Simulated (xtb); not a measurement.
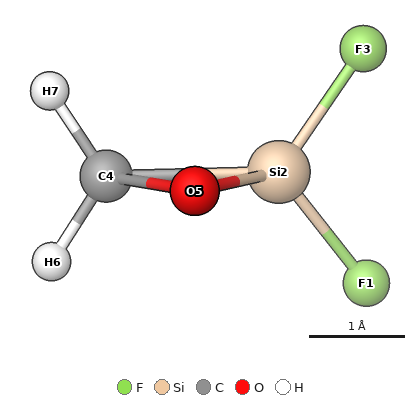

Fig. 1: The structure as given in the input (ball-and-stick view, seen at a tilt; atoms are numbered from 1 in the order of the input). Bond lengths as drawn: C–H 1.08 Å, C–O 1.52 Å, C–Si 1.82 Å, F–Si 1.58 Å and O–Si 1.62 Å.

## Run report: CH2F2OSi, molecular dynamics (part 1 of 2)

CH2F2OSi, computed with GFN-FF (xtb 6.7.1).

The geometry was optimised with GFN2-xTB.

The input (struc.tmol)
```
$coord
      1.380127460050     -2.437933783654      3.044800431316  f
      0.240221984962     -1.496398529046      0.443853202974  si
     -1.018830722283     -3.950334513523     -0.719233542485  f
     -0.520681908297      1.763016208517     -0.387076381559  c
      1.821437091660      0.415384478906     -1.338047038707  o
     -0.020065111991      3.343549124084      0.802657391983  h
     -1.766559445001      2.234215638241     -1.933125574804  h
$end
```

File input.inp
```
$md
   temp=500
   time=0.1
   step=1
   dump=10
   hmass=1
   shake=0
$opt
   hlow=0.001
   maxdispl=2
   maxcycle=50
$end
```

Command:
```bash
xtb struc.tmol --gfnff -I input.inp --omd -P 1 | tee struc.out
```

Output
```
* xtb version 6.7.1
   ID    Z sym.   atoms
    1    9 f      1, 3
    2   14 si     2
    3    6 c      4
    4    8 o      5
    5    1 h      6, 7

           -------------------------------------------------
          |                Calculation Setup                |
           -------------------------------------------------

          program call               : xtb struc.tmol --gfnff -I input.inp --omd -P 1
          coordinate file            : struc.tmol
          omp threads                :                     1

          ==================== Thresholds ====================
          CN  :   150.00000
          rep :   500.00000
          disp:  2500.00000
          HB1 :   250.00000
          HB2 :   450.00000

          Pauling EN used:
          Z : 1  EN :  2.20
          Z : 6  EN :  2.55
          Z : 8  EN :  3.44
          Z : 9  EN :  3.98
          Z :14  EN :  1.90
          electric field strengths (au): 0.000

           -------------------------------------------------
          |           Force Field Initialization            |
           -------------------------------------------------

          distances ...
          ----------------------------------------
          generating topology and atomic info file ...
          pair mat ...
          computing topology distances matrix with Floyd-Warshall algo ...
          making topology EEQ charges ...
          #fragments for EEQ constrain: 1
          ----------------------------------------
          generating topology and atomic info file ...
          pair mat ...
          computing topology distances matrix with Floyd-Warshall algo ...
          making topology EEQ charges ...
          #fragments for EEQ constrain: 1
          rings ...
          # BATM   8
          # H in HB   2

  atom   neighbors  erfCN metchar sp-hybrid imet pi  qest     coordinates
    1  f       1    0.98   0.00         0    0    0  -0.263    1.380127   -2.437934    3.044800
    2  si      4    3.49   0.01         3    0    0   0.575    0.240222   -1.496399    0.443853
    3  f       1    0.98   0.00         0    0    0  -0.263   -1.018831   -3.950335   -0.719234
    4  c       4    3.47   0.00         3    0    0   0.025   -0.520682    1.763016   -0.387076
    5  o       2    1.90   0.00         3    0    0  -0.303    1.821437    0.415384   -1.338047
    6  h       1    0.97   0.00         0    0    0   0.114   -0.020065    3.343549    0.802657
    7  h       1    0.97   0.00         0    0    0   0.114   -1.766559    2.234216   -1.933126

          #atoms :   7
          #bonds :   7
          #angl  :   13
          #tors  :   12
          #nmol  :   1
          #optfrag :   1
           -------------------------------------------------
          |                   G F N - F F                   |
          |          A general generic force-field          |
          |                  Version 1.0.3                  |
           -------------------------------------------------
          Number of HB bonds (bound hydrogen)     6
          Number of HB bonds (unbound hydrogen)   0
          Number of XB bonds                      0

 E+G (total)                   0 d,  0 h,  0 min,  0.000 sec
 distance/D3 list               ...        0 min,  0.000 sec (  1.436%)
 non bonded repulsion           ...        0 min,  0.000 sec (  5.273%)
 dCN                            ...        0 min,  0.000 sec (  3.849%)
 EEQ energy and q               ...        0 min,  0.000 sec ( 14.159%)
 D3                             ...        0 min,  0.000 sec ( 10.255%)
 EEQ gradient                   ...        0 min,  0.000 sec (  2.863%)
 bonds                          ...        0 min,  0.000 sec (  9.900%)
 bend and torsion               ...        0 min,  0.000 sec ( 17.719%)
 bonded ATM                     ...        0 min,  0.000 sec (  3.018%)
 HB/XB (incl list setup)        ...        0 min,  0.000 sec ( 20.788%)

         :::::::::::::::::::::::::::::::::::::::::::::::::::::
         ::                     SUMMARY                     ::
         :::::::::::::::::::::::::::::::::::::::::::::::::::::
         :: total energy              -0.916303904339 Eh    ::
         :: gradient norm              0.083452480112 Eh/a0 ::
         ::.................................................::
         :: bond energy               -0.903690703334 Eh    ::
         :: angle energy               0.046569971424 Eh    ::
         :: torsion energy             0.000588864356 Eh    ::
         :: repulsion energy           0.051807985815 Eh    ::
         :: electrostat energy        -0.109243910112 Eh    ::
         :: dispersion energy         -0.002329150144 Eh    ::
         :: HB energy                  0.000000000000 Eh    ::
         :: XB energy                  0.000000000000 Eh    ::
         :: bonded atm energy         -0.000006962344 Eh    ::
         :: external energy            0.000000000000 Eh    ::
         :: add. restraining           0.000000000000 Eh    ::
         :: total charge               0.000000000000 e     ::
         :::::::::::::::::::::::::::::::::::::::::::::::::::::

      -----------------------------------------------------------
     |                   =====================                   |
     |                        A N C O P T                        |
     |                   =====================                   |
     |               Approximate Normal Coordinate               |
     |                Rational Function Optimizer                |
      -----------------------------------------------------------

          ...................................................
          :                      SETUP                      :
          :.................................................:
          :   optimization level             loose          :
          :   max. optcycles                    50          :
          :   ANC micro-cycles                  20          :
          :   degrees of freedom                15          :
          :.................................................:
          :   RF solver                   davidson          :
          :   write xtbopt.log                true          :
          :   linear?                        false          :
          :   energy convergence         0.5000000E-04 Eh   :
          :   grad. convergence          0.4000000E-02 Eh/α :
          :   maximum RF displ.          2.0000000          :
          :   Hlow (freq-cutoff)         0.1000000E-02      :
          :   Hmax (freq-cutoff)         5.0000000          :
          :   S6 in model hess.         20.0000000          :
          ...................................................

generating ANC from exact Hessian ...
Using GFN-FF Lindh-Hessian
 Shifting diagonal of input Hessian by    0.0000000000000000
 Lowest  eigenvalues of input Hessian
    0.000000    0.000000    0.000000    0.000000    0.000000    0.000000
    0.125743    0.189721    0.400385    0.504283    0.505663    0.631759
    0.707766    0.922632    1.048387    1.408475    2.631172    3.379317
 Highest eigenvalues
    1.408475    2.631172    3.379317    3.614178    3.933479    3.991632

........................................................................
.............................. CYCLE    1 ..............................
........................................................................
     iter. time                 ...        0 min,  0.000 sec
 * total energy  :    -0.9163039 Eh     change        0.0000000E+00 Eh
   gradient norm :     0.0834525 Eh/α   predicted     0.0000000E+00 (   0.00%)
   displ. norm   :     0.0710596 α      lambda       -0.4167206E-02
   maximum displ.:     0.0388817 α      in ANC's #5, #7, #2, ...

........................................................................
.............................. CYCLE    2 ..............................
........................................................................
     iter. time                 ...        0 min,  0.000 sec
 * total energy  :    -0.9200531 Eh     change       -0.3749163E-02 Eh
   gradient norm :     0.0705324 Eh/α   predicted    -0.2094121E-02 ( -44.14%)
   displ. norm   :     0.2660955 α      lambda       -0.1321409E-01
   maximum displ.:     0.1599952 α      in ANC's #7, #5, #2, ...

........................................................................
.............................. CYCLE    3 ..............................
........................................................................
     iter. time                 ...        0 min,  0.000 sec
 * total energy  :    -0.9267019 Eh     change       -0.6648838E-02 Eh
   gradient norm :     0.0394341 Eh/α   predicted    -0.7074874E-02 (   6.41%)
   displ. norm   :     0.0325218 α      lambda       -0.9359167E-03
   maximum displ.:     0.0238295 α      in ANC's #5, #7, #3, ...

........................................................................
.............................. CYCLE    4 ..............................
........................................................................
     iter. time                 ...        0 min,  0.000 sec
 * total energy  :    -0.9275419 Eh     change       -0.8400209E-03 Eh
   gradient norm :     0.0307043 Eh/α   predicted    -0.4684548E-03 ( -44.23%)
   displ. norm   :     0.1818439 α      lambda       -0.4128649E-02
   maximum displ.:     0.1179487 α      in ANC's #7, #5, #13, ...

........................................................................
.............................. CYCLE    5 ..............................
........................................................................
     iter. time                 ...        0 min,  0.000 sec
 * total energy  :    -0.9299918 Eh     change       -0.2449838E-02 Eh
   gradient norm :     0.0182271 Eh/α   predicted    -0.2132585E-02 ( -12.95%)
   displ. norm   :     0.0817840 α      lambda       -0.7123414E-03
   maximum displ.:     0.0506097 α      in ANC's #7, #2, #5, ...

........................................................................
.............................. CYCLE    6 ..............................
........................................................................
     iter. time                 ...        0 min,  0.000 sec
 * total energy  :    -0.9305543 Eh     change       -0.5625825E-03 Eh
   gradient norm :     0.0180447 Eh/α   predicted    -0.3585520E-03 ( -36.27%)
   displ. norm   :     0.1334576 α      lambda       -0.9671719E-03
   maximum displ.:     0.0953584 α      in ANC's #2, #7, #5, ...

........................................................................
.............................. CYCLE    7 ..............................
........................................................................
     iter. time                 ...        0 min,  0.000 sec
 * total energy  :    -0.9311505 Eh     change       -0.5961131E-03 Eh
   gradient norm :     0.0085943 Eh/α   predicted    -0.4922006E-03 ( -17.43%)
   displ. norm   :     0.0400329 α      lambda       -0.1408003E-03
   maximum displ.:     0.0366524 α      in ANC's #2, #7, #10, ...

........................................................................
.............................. CYCLE    8 ..............................
........................................................................
     iter. time                 ...        0 min,  0.000 sec
 * total energy  :    -0.9312337 Eh     change       -0.8327034E-04 Eh
   gradient norm :     0.0021093 Eh/α   predicted    -0.7051393E-04 ( -15.32%)
   displ. norm   :     0.0093251 α      lambda       -0.1399044E-04
   maximum displ.:     0.0072625 α      in ANC's #2, #7, #5, ...

........................................................................
.............................. CYCLE    9 ..............................
........................................................................
     iter. time                 ...        0 min,  0.000 sec
 * total energy  :    -0.9312425 Eh     change       -0.8756154E-05 Eh
   gradient norm :     0.0012823 Eh/α   predicted    -0.6995834E-05 ( -20.10%)
   displ. norm   :     0.0074886 α      lambda       -0.3475378E-05
   maximum displ.:     0.0047499 α      in ANC's #7, #2, #5, ...

   *** GEOMETRY OPTIMIZATION CONVERGED AFTER 9 ITERATIONS ***

------------------------------------------------------------------------
 total energy gain   :        -0.0149386 Eh       -9.3741 kcal/mol
 total RMSD          :         0.2039749 a0        0.1079 Å
 total power (kW/mol):        -4.3579158 (step)********** (real)
------------------------------------------------------------------------

 ANCopt (total)                0 d,  0 h,  0 min,  0.001 sec
 optimizer setup                ...        0 min,  0.000 sec (  3.065%)
 model hessian                  ...        0 min,  0.000 sec (  5.322%)
 ANC generation                 ...        0 min,  0.000 sec (  8.390%)
 coordinate transformation      ...        0 min,  0.000 sec (  1.795%)
 single point calculation       ...        0 min,  0.000 sec ( 27.798%)
 optimization log               ...        0 min,  0.000 sec ( 15.938%)
 hessian update                 ...        0 min,  0.000 sec (  1.515%)
 rational function              ...        0 min,  0.000 sec ( 17.236%)

================
 final structure:
================
$coord
        1.55616412262344       -2.20555445282068        3.17125299442129      f
        0.17197267753045       -1.66659259377750        0.55448568232057      si
       -1.11267024924534       -3.88961185856223       -1.01441266980675      f
       -0.46989281581636        1.69485597930405       -0.39330047244876      c
        1.67112434881935        0.41923840497915       -1.24346918582764      o
        0.01882798179116        3.30982972807397        0.78252472541925      h
       -1.71987671660269        2.20933341632823       -1.94325258535996      h
$end

 Bond Distances (Angstroems)
```

Timing: the xtb run behind this (7 atoms in its input) needed 0.02 s of wall time on one thread of Arm Neoverse V1. The host was shared with other jobs, which can slow a run.
